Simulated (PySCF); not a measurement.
Excited-state calculation of B$_{2}$AsH$_{5}$

- system: B$_{2}$AsH$_{5}$
- method: TDDFT X3LYP/cc-pVDZ, vertical, gas phase, core orbitals frozen in the response (PySCF 2.14.0)

Some settings of this run were made unusual or wrong on purpose. The geometry comes from this level: GFN2-xTB, altered.

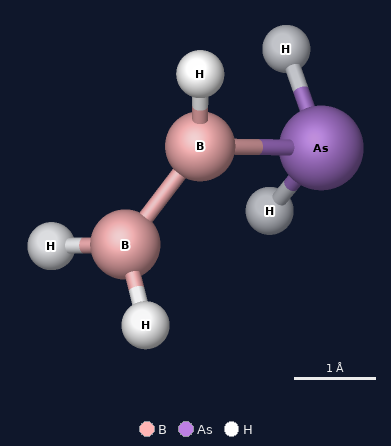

The input geometry (ball-and-stick view, seen at a tilt). Bond lengths as drawn: As–B 1.97 Å, As–H 1.46 Å, B–B 1.55 Å and B–H 1.14 Å.

### Input
```
{"job": {"kind": "uv", "xc": "X3LYP", "basis": "cc-pVDZ", "nstates": 12, "ntriplets": 2, "tda": false, "scf": {"max_cycle": 99}}, "charge": 0, "multiplicity": 1}
B     -1.188765     0.335928    -0.461673
B     -0.246923    -0.746250     0.113200
As     1.657324    -0.256086     0.089186
H     -1.343309     0.481341    -1.583766
H     -1.674818     1.142070     0.183801
H     -0.442774    -1.793934     0.516569
H      1.478968     1.191482     0.186560
H      1.769083    -0.345423     1.544152
```

The first line tells a small driver script what to run in PySCF; the rest is the geometry in Å.

Machine: 1 CPU thread, shared host.

Launch command:
```bash
OMP_NUM_THREADS=1 python <driver script> task.json out
```

### Output
```
final grid: 62352 points
cycle   1  E = -2288.3684330931  dE = -5.485e-01  |g| = 1.963e-01  |ddm| = 5.492e+00
cycle   2  E = -2288.3720869192  dE = -3.654e-03  |g| = 1.813e-01  |ddm| = 1.312e+00
cycle   3  E = -2288.3853743106  dE = -1.329e-02  |g| = 3.073e-02  |ddm| = 5.189e-01
cycle   4  E = -2288.3857283947  dE = -3.541e-04  |g| = 1.023e-02  |ddm| = 1.035e-01
cycle   5  E = -2288.3857628390  dE = -3.444e-05  |g| = 1.605e-03  |ddm| = 3.071e-02
cycle   6  E = -2288.3857636309  dE = -7.919e-07  |g| = 4.758e-04  |ddm| = 4.522e-03
cycle   7  E = -2288.3857637244  dE = -9.348e-08  |g| = 5.117e-05  |ddm| = 1.222e-03
cycle   8  E = -2288.3857637257  dE = -1.279e-09  |g| = 1.559e-05  |ddm| = 1.899e-04
cycle   9  E = -2288.3857637258  dE = -1.050e-10  |g| = 5.215e-06  |ddm| = 5.788e-05
converged SCF energy = -2288.3857637258

Static polarisability (au): isotropic 55.572, principal 42.590 49.381 74.746

Singlet excitations
state   eV       nm        f      main configurations
  1   4.4586    278.1   0.01208   H->L+1 0.55, H->L 0.40
  2   4.8257    256.9   0.10290   H->L 0.47, H->L+1 0.42
  3   5.8357    212.5   0.01959   H-1->L 0.48, H-1->L+1 0.41
  4   6.0141    206.2   0.03189   H-1->L+1 0.46, H-1->L 0.21, H-2->L+1 0.15
  5   6.1856    200.4   0.03226   H-2->L 0.65, H-1->L 0.17
  6   6.5258    190.0   0.07275   H-2->L+1 0.43, H-3->L 0.25, H-3->L+1 0.12
  7   6.8585    180.8   0.02725   H-3->L+1 0.40, H-2->L+1 0.24, H-3->L 0.17
  8   6.9434    178.6   0.01268   H->L+2 0.86
  9   7.5198    164.9   0.09361   H-3->L 0.44, H-3->L+1 0.32, H-4->L 0.13
 10   7.5909    163.3   0.03802   H->L+3 0.86
 11   7.8395    158.2   0.07875   H-4->L 0.82
 12   8.1182    152.7   0.11290   H-4->L+1 0.78, H-1->L+2 0.08

Triplet excitations (Tamm-Dancoff, eV): 3.7146 4.0688
```

### What the run reported

```tsv
quantity	value
outcome	converged
total energy	−2288.385764 hartree
HOMO	−7.19 eV
LUMO	−1.58 eV
dipole moment	0.43 D
mean polarisability	55.57 a.u.
lowest singlet excitation	4.46 eV
wall time	15 s
peak memory	0.41 GiB
```

### Diagnosis

Some settings of this run were drawn to be unusual or wrong. It converged; results that depend on the unusual settings are not reference values. Spin–orbit coupling is left out, which matters for the heavy atoms.

Hardware used: one thread of Intel Xeon at 2.5 GHz. The machine was shared with other jobs.
